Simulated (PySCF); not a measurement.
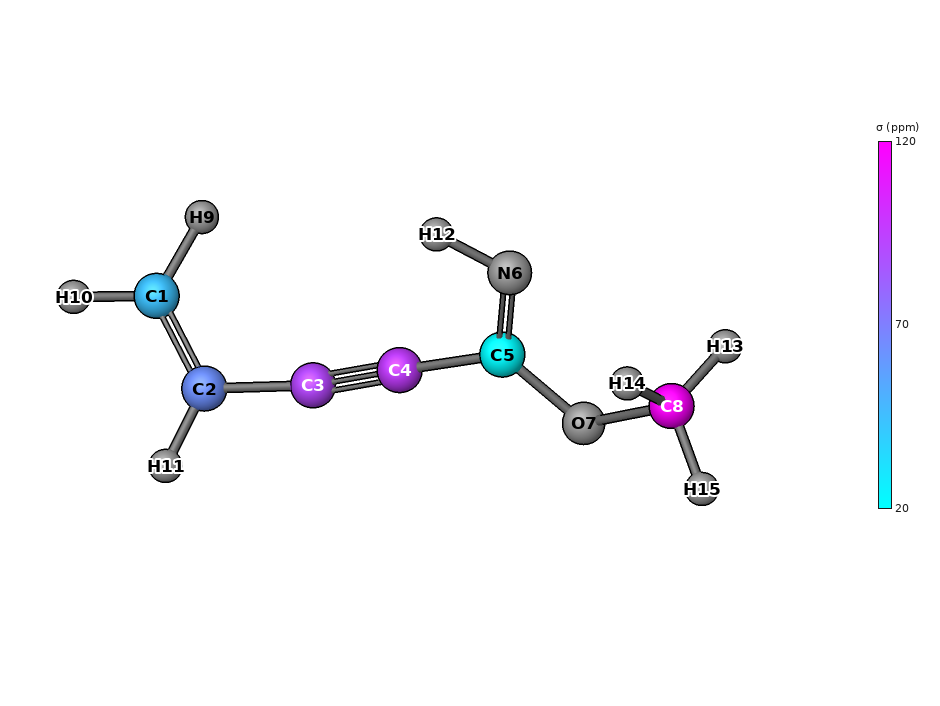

Atoms are coloured by their isotropic NMR shieldings (C only, the others grey). Geometry: a frame of a GFN2-xTB molecular-dynamics simulation, not a minimum. Properties computed with GIAO PBE0/pcSseg-1 NMR shielding, non-relativistic, gas phase (PySCF 2.14.0).

Which C atom is the most shielded (lowest chemical shift)?

C8 (119.7 ppm).

Which C atom is the least shielded (highest chemical shift)?

C5 (21.6 ppm).

How wide is the range of C shifts?

98.1 ppm.

List the isotropic NMR shieldings of the C atoms.

| atom | σ (ppm) |
| --- | --- |
| C1 | 43.9 |
| C2 | 63.2 |
| C3 | 91.8 |
| C4 | 96.4 |
| C5 | 21.6 |
| C8 | 119.7 |

Cost: the PBE0/pcSseg-1 NMR shielding run behind this (15 atoms in its input) took 57 s of wall time on one thread (processor not recorded).
